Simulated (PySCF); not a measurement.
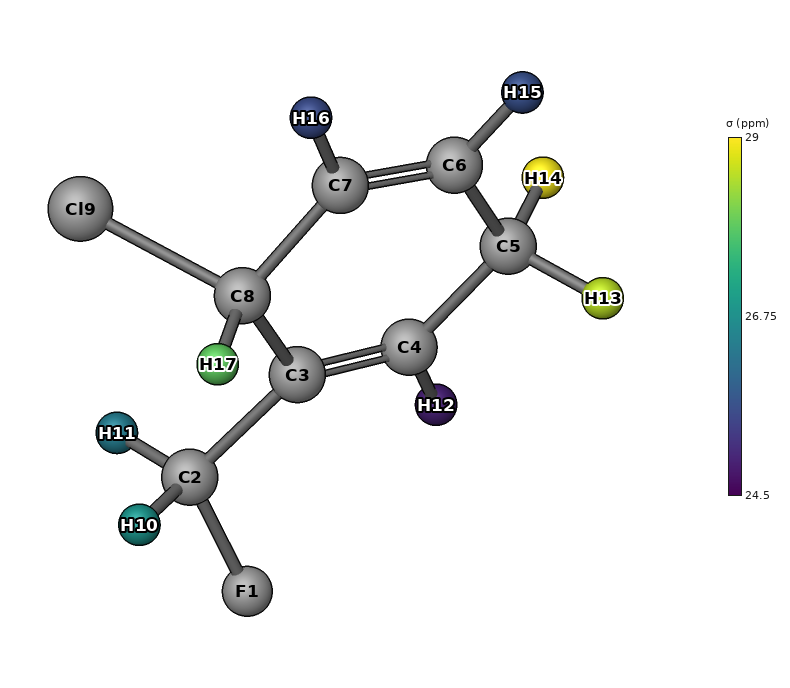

Atoms are coloured by their isotropic NMR shieldings (H only, the others grey). Geometry: a frame of a GFN2-xTB molecular-dynamics simulation, not a minimum. Level of theory: GIAO PBE0/pcSseg-1 NMR shielding, non-relativistic, gas phase (PySCF 2.14.0).

> Which H atom is the most shielded (lowest chemical shift)?

H14 (28.93 ppm).

> Which H atom is the least shielded (highest chemical shift)?

H12 (24.93 ppm).

> How wide is the range of H shifts?

4.00 ppm.

Give the isotropic NMR shieldings of the H atoms atom by atom.

```
atom  σ (ppm)
 H10    26.82
 H11    26.39
 H12    24.93
 H13    28.53
 H14    28.93
 H15    25.64
 H16    25.56
 H17    27.90
```

Timing: the PBE0/pcSseg-1 NMR shielding run behind this (17 atoms in its input) took 1.8 min (wall time) on one thread (processor not recorded).
